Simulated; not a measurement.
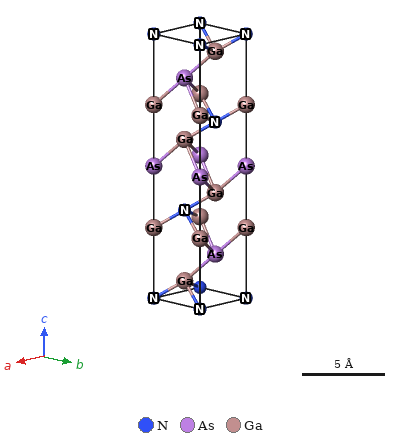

Fig. 1: The structure as given in the input (ball-and-stick view of the cell 3 times as large as that of the calculation, set on its symmetry axes, seen at an oblique angle).

**Single-point calculation of Ga₂AsN**

- system: Ga₂AsN (R-3m, 4 atoms in the cell)
- method: DFT, r2SCAN, plane waves, PAW

The structure was built on a prototype by a generator; it need not be a known phase. The run did not end well. The geometry comes from this level: r2SCAN.

### Output
```
basis.fft_grid_basis auto: the FFT boxes are laid along the combinations [[1, 0, -1], [0, 1, -1], [0, 0, 1]] of the cell's own vectors, 3.293, 3.293 and 6.250 Å long. The dense box has 25×25×48 points. Along the cell's own vectors, as sized, it would have 48×48×48, 3.69 times as many. Of the 12 symmetry operations that the crystal satisfies within crystal.symmetry.tolerance (time reversal apart; of a slab, those that keep its plane) the dense box along the cell's own vectors carries 12, and the one as laid loses 8 of those. basis.fft_grid_basis: typed keeps the cell's own vectors: state it where this run's energies or levels are differenced outside the engine with another run's, or held beside a run that keeps those vectors.
Engine: dft, aarch64-unknown-linux-gnu
Pseudopotentials: kind: paw
Pseudopotential: N, paw, valence charge 5, recommended cutoff 500 eV (meta_gga), N.paw
Pseudopotential: As, paw, valence charge 15, recommended cutoff 500 eV (meta_gga), As.paw
Pseudopotential: Ga, paw, valence charge 13, recommended cutoff 500 eV (meta_gga), Ga.paw
Functional definition: r2SCAN
  parameter k0 = 0.174
  parameter k1 = 0.065
  parameter a1 = 4.9479
  exchange = r2scan_x(k0 = k0, k1 = k1, a1 = a1)
  correlation = r2scan_c
Crystal: 4 atoms, lattice volume = 55.919 Å³
Basis set: ecut = 500 eV, 1419 PW (Γ), FFT grids on a1−a3, a2−a3, a3, exchange–correlation on 100×100×192 points (64 copies of the dense FFT grid, shifted against one another)
Bands: 28, of which v1, the nominal top of the filled ones, is band 23 counted from 1 (22 counted from 0)
Symmetry: 12 space group operations
Space group: R-3m (ITA 166), of the structure as read, at distance tolerance 3.8e-5 Å
k-points: 32 of 216
Non-local potential: N, projectors of the file, l = 0: 2, l = 1: 2, l = 2: 1
Non-local potential: As, projectors of the file, l = 0: 2, l = 1: 2, l = 2: 3, l = 3: 1
Non-local potential: Ga, projectors of the file, l = 0: 2, l = 1: 2, l = 2: 3, l = 3: 1
PAW form: soft (Blöchl's): semilocal exchange-correlation on the pseudo side does not see the compensation charge
PAW frozen core: N, regenerated for the run's functional (the file was generated under x = pbe(κ = 0.804, μ = 0.2195149727645171), c = pbe(β = 0.06672455060314922))
PAW frozen core: As, regenerated for the run's functional (the file was generated under x = pbe(κ = 0.804, μ = 0.2195149727645171), c = pbe(β = 0.06672455060314922))
PAW frozen core: Ga, regenerated for the run's functional (the file was generated under x = pbe(κ = 0.804, μ = 0.2195149727645171), c = pbe(β = 0.06672455060314922))
PAW one-centre angular grid: N, 302 points (default); XC on 160 Gauss nodes
PAW one-centre angular grid: As, 590 points (default); XC on 160 Gauss nodes
PAW one-centre angular grid: Ga, 590 points (default); XC on 160 Gauss nodes
Initial density: superposition of atomic densities (neutral atoms: chi_scale 0, normalization atom), corrected by the library's trained network
Initial wavefunctions: pseudopotential atomic-orbital guess
Functional: x = r2scan, c = r2scan; τ floored in thin density (d = 2e-4 eV/Å³)
SCF iter   1: F=—  HF=-12829.034830 eV  |F-HF|=—  |Δ(HF+E_count)|=         —  Δρ=1.22e-2  dr2=9.42e-2  dr2_τ=2.92e-2  ethr=1.77e-3  ⟨swp⟩=5.9  Hψ=3835  notcnv=0
preconditioner: auto → Kerker (q_TF=auto, 2.641 Å⁻¹)  [metal: Δε(μ)=0.030 eV  Ē_g=16.065 eV  σ=0.020 eV  W_gap=0.33  n_scr=22 (ndim 8)  ℏωp=29.8 eV  f_vac=0.000  D(μ)=1.27/eV (n_scr^D=2)]
SCF iter   2: F=—  HF=-12829.093730 eV  |F-HF|=—  |Δ(HF+E_count)|=   5.89e-2  Δρ=5.44e-3  dr2=3.39e-2  dr2_τ=1.28e-3  ethr=2.05e-4  ⟨swp⟩=2.0  Hψ=1828  notcnv=0  defer=29
SCF iter   3: F=—  HF=-12829.090535 eV  |F-HF|=—  |Δ(HF+E_count)|=   3.19e-3  Δρ=3.51e-3  dr2=1.73e-2  dr2_τ=8.27e-5  ethr=7.36e-5  ⟨swp⟩=2.0  Hψ=1002  notcnv=0  defer=29
SCF iter   4: F=—  HF=-12829.087685 eV  |F-HF|=—  |Δ(HF+E_count)|=   2.85e-3  Δρ=1.29e-3  dr2=1.60e-3  dr2_τ=2.12e-5  ethr=3.77e-5  ⟨swp⟩=2.2  Hψ=1177  notcnv=0  defer=29
SCF iter   5: F=—  HF=-12829.087654 eV  |F-HF|=—  |Δ(HF+E_count)|=   3.05e-5  Δρ=5.75e-4  dr2=2.82e-4  dr2_τ=9.40e-6  ethr=3.48e-6  ⟨swp⟩=2.0  Hψ=1734  notcnv=0  defer=29
SCF iter   6: F=—  HF=-12829.087574 eV  |F-HF|=—  |Δ(HF+E_count)|=   8.02e-5  Δρ=2.04e-4  dr2=5.95e-5  dr2_τ=6.00e-7  ethr=6.12e-7  ⟨swp⟩=2.0  Hψ=1594  notcnv=0  defer=29
SCF iter   7: F=—  HF=-12829.087573 eV  |F-HF|=—  |Δ(HF+E_count)|=   1.20e-6  Δρ=9.43e-5  dr2=7.05e-6  dr2_τ=6.82e-8  ethr=1.29e-7  ⟨swp⟩=2.0  Hψ=1381  notcnv=0  defer=29
SCF iter   8: F=—  HF=-12829.087578 eV  |F-HF|=—  |Δ(HF+E_count)|=   4.81e-6  Δρ=2.90e-5  dr2=5.94e-7  dr2_τ=2.98e-8  ethr=1.53e-8  ⟨swp⟩=3.0  Hψ=1612  notcnv=0  defer=29
SCF iter   9: F=—  HF=-12829.087576 eV  |F-HF|=—  |Δ(HF+E_count)|=   1.46e-6  Δρ=1.10e-5  dr2=9.41e-8  dr2_τ=6.40e-9  ethr=1.29e-9  ⟨swp⟩=2.0  Hψ=1466  notcnv=0  defer=29
SCF iter  10: F=—  HF=-12829.087576 eV  |F-HF|=—  |Δ(HF+E_count)|=   2.24e-8  Δρ=3.58e-6  dr2=7.92e-9  dr2_τ=7.39e-10  ethr=2.05e-10  ⟨swp⟩=2.0  Hψ=1598  notcnv=0  defer=29
SCF iter  11: F=—  HF=-12829.087576 eV  |F-HF|=—  |Δ(HF+E_count)|=  5.64e-11  Δρ=1.15e-6  dr2=1.20e-9  dr2_τ=1.21e-11  ethr=1.72e-11  ⟨swp⟩=2.0  Hψ=1432  notcnv=0  defer=29
SCF iter  12: F=—  HF=-12829.087576 eV  |F-HF|=—  |Δ(HF+E_count)|=  6.91e-11  Δρ=2.80e-7  dr2=4.45e-11  dr2_τ=2.54e-12  ethr=2.61e-12  ⟨swp⟩=2.0  Hψ=1402  notcnv=0  defer=29
SCF iter  13: F=-12829.087576 eV  HF=-12829.087576 eV  |F-HF|=3.64e-12  |Δ(HF+E_count)|=  5.46e-12  Δρ=6.93e-8  dr2=2.16e-12  dr2_τ=2.31e-13  ethr=1.00e-12  ⟨swp⟩=5.5  Hψ=2844  notcnv=0
SCF 1 converged in 13 iterations: F = -12829.087576 eV  dr2 = 2.16e-12
  greatest PAW one-centre occupation: 0.999 electrons in one spin orbital (limit 2), on the As atom at site 1 (counted from 0), in its partial waves of l = 2
```

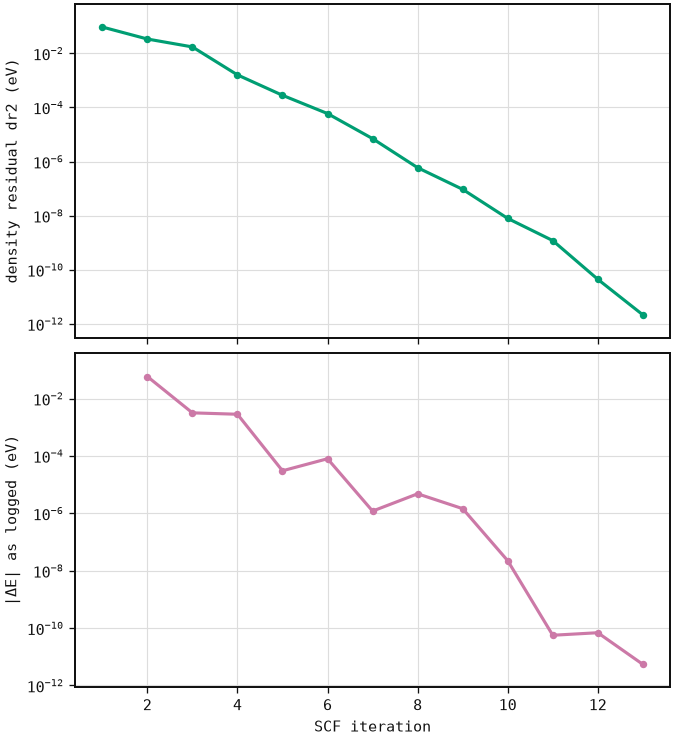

Fig. 2: Convergence of the self-consistent field: density residual dr2 and size of the energy change against the SCF iteration. The run ended after 13 iterations.

```
NSCF: frozen V_eff on 32 k-points
Optics k sum: 0 of 32 k-points
Optics k sum: 2 of 32 k-points
Optics k sum: 4 of 32 k-points
Optics k sum: 5 of 32 k-points
Optics k sum: 7 of 32 k-points
Optics k sum: 8 of 32 k-points
Optics k sum: 10 of 32 k-points
Optics k sum: 12 of 32 k-points
Optics k sum: 13 of 32 k-points
Optics k sum: 15 of 32 k-points
Optics k sum: 16 of 32 k-points
Optics k sum: 18 of 32 k-points
Optics k sum: 20 of 32 k-points
Optics k sum: 21 of 32 k-points
Optics k sum: 23 of 32 k-points
Optics k sum: 24 of 32 k-points
Optics k sum: 26 of 32 k-points
Optics k sum: 28 of 32 k-points
Optics k sum: 29 of 32 k-points
Optics k sum: 31 of 32 k-points
Optics k sum: 32 of 32 k-points
Optics k sum: 0 of 32 k-points
Optics k sum: 2 of 32 k-points
Optics k sum: 4 of 32 k-points
Optics k sum: 5 of 32 k-points
Optics k sum: 7 of 32 k-points
Optics k sum: 8 of 32 k-points
Optics k sum: 10 of 32 k-points
Optics k sum: 12 of 32 k-points
Optics k sum: 13 of 32 k-points
Optics k sum: 15 of 32 k-points
Optics k sum: 16 of 32 k-points
Optics k sum: 18 of 32 k-points
Optics k sum: 20 of 32 k-points
Optics k sum: 21 of 32 k-points
Optics k sum: 23 of 32 k-points
Optics k sum: 24 of 32 k-points
Optics k sum: 26 of 32 k-points
Optics k sum: 28 of 32 k-points
Optics k sum: 29 of 32 k-points
Optics k sum: 31 of 32 k-points
Optics k sum: 32 of 32 k-points
Optics k sum: 0 of 32 k-points
Optics k sum: 2 of 32 k-points
Optics k sum: 4 of 32 k-points
Optics k sum: 5 of 32 k-points
Optics k sum: 7 of 32 k-points
Optics k sum: 8 of 32 k-points
Optics k sum: 10 of 32 k-points
Optics k sum: 12 of 32 k-points
Optics k sum: 13 of 32 k-points
Optics k sum: 15 of 32 k-points
Optics k sum: 16 of 32 k-points
Optics k sum: 18 of 32 k-points
Optics k sum: 20 of 32 k-points
Optics k sum: 21 of 32 k-points
Optics k sum: 23 of 32 k-points
Optics k sum: 24 of 32 k-points
Optics k sum: 26 of 32 k-points
Optics k sum: 28 of 32 k-points
Optics k sum: 29 of 32 k-points
Optics k sum: 31 of 32 k-points
Optics k sum: 32 of 32 k-points
Optics k sum: 0 of 32 k-points
Optics k sum: 2 of 32 k-points
Optics k sum: 4 of 32 k-points
Optics k sum: 5 of 32 k-points
Optics k sum: 7 of 32 k-points
Optics k sum: 8 of 32 k-points
Optics k sum: 10 of 32 k-points
Optics k sum: 12 of 32 k-points
Optics k sum: 13 of 32 k-points
Optics k sum: 15 of 32 k-points
Optics k sum: 16 of 32 k-points
```

This output came from the following input.

### The input
```yaml
crystal:
  lattice:
    - [1.6465440432, 0.9506326466, 5.9542266724]
    - [-1.6465440432, 0.9506326466, 5.9542266724]
    - [0.0, -1.9012652932, 5.9542266724]
  atoms:
    - { symbol: "N", position: [1.0, 0.0, 0.0] }
    - { symbol: As, position: [0.5, 0.5, 0.5] }
    - { symbol: Ga, position: [0.26732311, 0.26732311, 0.26732311] }
    - { symbol: Ga, position: [0.73267689, 0.73267689, 0.73267689] }
kpoints:
  mp_grid: { grid: [6, 6, 6] }
hamiltonian:
  xc: r2scan
scf:
  occupations: { method: fermi_dirac, width: 0.02 }
output:
  optics:
    e_range: [2, 10]
    de: 0.1
    sigma: 5
    scissors: 0
    scheme: gaussian
    drude_damping: 0.1
    bands: { spectra_wanted_up_to: 10 }
```

Launch command:
```bash
dft run input.yaml --threads 4 --pin off --max-ram 3686MiB --backend cpu --events-out ev --progress --plain --runs-dir out
```

### Outcome

| quantity | value |
| --- | --- |
| outcome | stopped at the time limit |
| space group (tolerance 0.01 Å) | R-3m (166) |
| hardware | 4 threads of Arm Neoverse N1, 98 GiB of memory available, shared host |
| wall time | 2.1 min (CPU time 7.7 min) |
| peak memory | 0.9 GiB |

Some settings of this run were drawn to be unusual or wrong. The run was cut off by its time limit, so the output is incomplete.
